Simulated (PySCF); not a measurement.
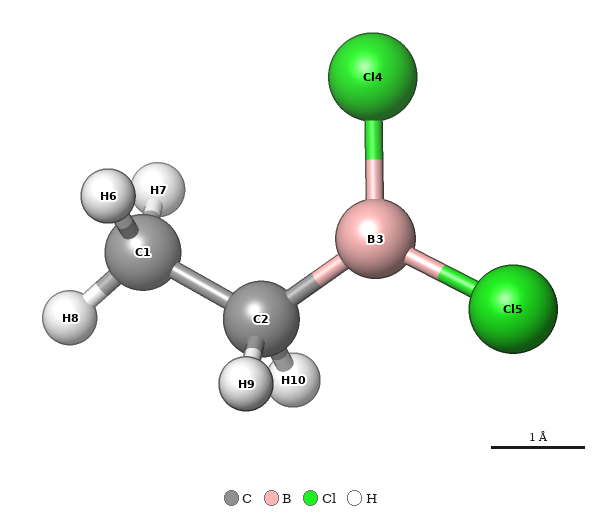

Fig. 1: The structure as given in the input (ball-and-stick view, seen at an oblique angle; atoms are numbered from 1 in the order of the input).

**C2H5BCl2: one change and its effect**

System: C2H5BCl2 (ethyldichloroborane).
Method of run 1: GIAO PBE0/6-31G* NMR shielding, non-relativistic, gas phase (PySCF 2.14.0).

The geometry comes from this level: PBE0-D3(BJ)/def2-SVP. Text and figures count atoms from 1; the logs count them from 0 in places.

Input, run 1:
```
{"job": {"kind": "nmr", "xc": "PBE0", "basis": "6-31G*", "pop": true}, "charge": 0, "multiplicity": 1}
C     -1.161159     0.214240    -0.350263
C     -0.007786    -0.521528     0.316129
B      1.406762     0.135682     0.246994
Cl     1.705324     1.622253    -0.634286
Cl     2.771429    -0.620173     1.054420
H     -1.326086     1.200550     0.109370
H     -0.963219     0.387496    -1.418670
H     -2.100781    -0.352385    -0.270471
H     -0.217682    -0.716610     1.384377
H      0.115409    -1.536642    -0.109488
```

The first line tells a small driver script what to run in PySCF; the rest is the geometry in Å.

Command:
```bash
OMP_NUM_THREADS=1 python <driver script> task.json out
```

Hardware: 1 CPU thread, shared host.

Output (run 1):
```
coarse grid: 9608 points
cycle   1  E = -1024.0964127106  dE =  4.016e-01  |g| = 3.706e-01  |ddm| = 2.896e+00
cycle   2  E = -1024.0927202534  dE =  3.692e-03  |g| = 3.994e-01  |ddm| = 7.914e-01
cycle   3  E = -1024.1350120681  dE = -4.229e-02  |g| = 3.683e-02  |ddm| = 4.168e-01
cycle   4  E = -1024.1353591393  dE = -3.471e-04  |g| = 1.313e-02  |ddm| = 6.387e-02
cycle   5  E = -1024.1354022554  dE = -4.312e-05  |g| = 4.801e-03  |ddm| = 2.249e-02
cycle   6  E = -1024.1354087707  dE = -6.515e-06  |g| = 5.282e-04  |ddm| = 6.565e-03
final grid: 83976 points
cycle   7  E = -1024.0899778186  dE = -1.331e-05  |g| = 6.142e-03  |ddm| = 1.583e-02
cycle   8  E = -1024.0899740337  dE =  3.785e-06  |g| = 7.282e-03  |ddm| = 1.354e-02
cycle   9  E = -1024.0899881694  dE = -1.414e-05  |g| = 4.583e-04  |ddm| = 7.670e-03
cycle  10  E = -1024.0899882235  dE = -5.408e-08  |g| = 1.423e-04  |ddm| = 7.731e-04
cycle  11  E = -1024.0899882291  dE = -5.594e-09  |g| = 2.825e-05  |ddm| = 1.896e-04
cycle  12  E = -1024.0899882293  dE = -2.283e-10  |g| = 6.594e-06  |ddm| = 4.343e-05
converged SCF energy = -1024.0899882293

GIAO shielding tensors (ppm)
atom      isotropic    diamagn.    paramagn.     s11        s22        s33       span
  0 C      183.408     246.356     -62.948    176.475    181.461    192.287     15.812
  1 C      171.695     244.744     -73.049    152.428    174.434    188.222     35.795
  2 B       48.646     196.811    -148.165      4.930     52.055     88.953     84.023
  3 Cl     703.217    1147.267    -444.050    407.924    755.871    945.858    537.934
  4 Cl     713.606    1146.257    -432.651    440.994    803.850    895.973    454.980
  5 H       30.907      29.462       1.445     26.922     29.552     36.248      9.326
  6 H       30.818      29.504       1.314     26.570     30.018     35.866      9.295
  7 H       31.057      28.979       2.078     25.974     29.080     38.117     12.144
  8 H       30.517      28.909       1.608     25.396     31.259     34.896      9.500
  9 H       30.624      28.844       1.780     25.609     31.186     35.077      9.468
```

The input of run 2 differs as follows (lines with − go, lines with + come):
```diff
-"basis": "6-31G*"
+"basis": "IGLO-III"
```

Predict how the results change.

The total energy of run 2 is 63.1 kcal/mol lower, which measures the change of settings and not a stability. The LUMO goes from −1.09 to −1.19 eV. The dipole moment goes from 1.69 to 1.43 D. Of all shieldings, the largest change is that of Cl5, by −38.8 ppm. The SCF takes 13 iterations against 12. The basis functions go from 88 to 243.

Output (run 2):
```
coarse grid: 9608 points
cycle   1  E = -1024.1388179122  dE =  2.904e-01  |g| = 4.079e-01  |ddm| = 2.353e+00
cycle   2  E = -1024.1350468423  dE =  3.771e-03  |g| = 3.955e-01  |ddm| = 6.321e-01
cycle   3  E = -1024.1731031042  dE = -3.806e-02  |g| = 6.409e-02  |ddm| = 2.803e-01
cycle   4  E = -1024.1738817307  dE = -7.786e-04  |g| = 2.250e-02  |ddm| = 5.699e-02
cycle   5  E = -1024.1739950304  dE = -1.133e-04  |g| = 5.772e-03  |ddm| = 2.020e-02
cycle   6  E = -1024.1740029236  dE = -7.893e-06  |g| = 2.302e-03  |ddm| = 5.545e-03
final grid: 83976 points
cycle   7  E = -1024.1904925006  dE = -7.481e-05  |g| = 7.788e-03  |ddm| = 3.964e-02
cycle   8  E = -1024.1904828616  dE =  9.639e-06  |g| = 9.781e-03  |ddm| = 1.034e-02
cycle   9  E = -1024.1905074361  dE = -2.457e-05  |g| = 8.930e-04  |ddm| = 5.868e-03
cycle  10  E = -1024.1905075620  dE = -1.259e-07  |g| = 3.233e-04  |ddm| = 7.680e-04
cycle  11  E = -1024.1905075870  dE = -2.494e-08  |g| = 6.924e-05  |ddm| = 2.489e-04
cycle  12  E = -1024.1905075882  dE = -1.206e-09  |g| = 1.119e-05  |ddm| = 6.242e-05
cycle  13  E = -1024.1905075882  dE = -2.638e-11  |g| = 1.987e-06  |ddm| = 1.227e-05
converged SCF energy = -1024.1905075882

GIAO shielding tensors (ppm)
atom      isotropic    diamagn.    paramagn.     s11        s22        s33       span
  0 C      172.941     248.048     -75.107    164.861    171.102    182.861     18.000
  1 C      158.690     250.784     -92.094    137.390    160.917    177.762     40.372
  2 B       31.779     193.209    -161.430    -17.965     36.528     76.776     94.741
  3 Cl     671.197    1148.274    -477.077    357.056    747.699    908.836    551.780
  4 Cl     674.807    1147.095    -472.288    386.322    794.052    844.046    457.724
  5 H       30.307      30.000       0.306     26.291     28.886     35.742      9.452
  6 H       30.196      30.150       0.046     25.934     29.365     35.290      9.356
  7 H       30.398      28.749       1.649     25.367     28.169     37.658     12.291
  8 H       29.720      30.373      -0.653     24.603     30.399     34.159      9.555
  9 H       29.831      30.270      -0.439     24.797     30.331     34.364      9.566
```

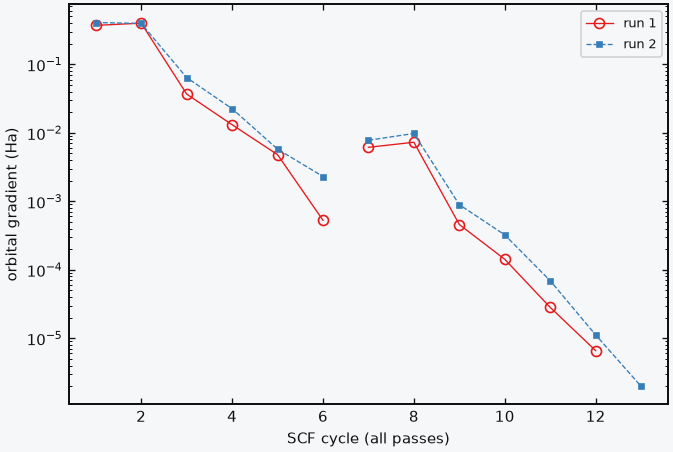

Fig. 2: Convergence of the two runs: orbital gradient against the SCF cycle. A break in a curve parts two SCF passes (coarse and final grid). Run 1 takes 12 cycles in all, and run 2 takes 13.

The two runs side by side:

```csv
quantity,run 1,run 2
outcome,converged,converged
total energy (hartree),−1024.089988,−1024.190508
HOMO (eV),−8.83,−8.86
LUMO (eV),−1.09,−1.19
dipole moment (D),1.69,1.43
shielding of C1 (ppm),183.4,172.9
shielding of C2 (ppm),171.7,158.7
shielding of B3 (ppm),48.6,31.8
shielding of Cl4 (ppm),703.2,671.2
shielding of Cl5 (ppm),713.6,674.8
shielding of H9 (ppm),30.5,29.7
shielding of H10 (ppm),30.6,29.8
SCF iterations,12,13
basis functions,88,243
wall time (shared host),12 s,41 s
```

Hardware used for the timed runs behind this: one thread of Arm Neoverse N1. The machines were shared with other jobs.
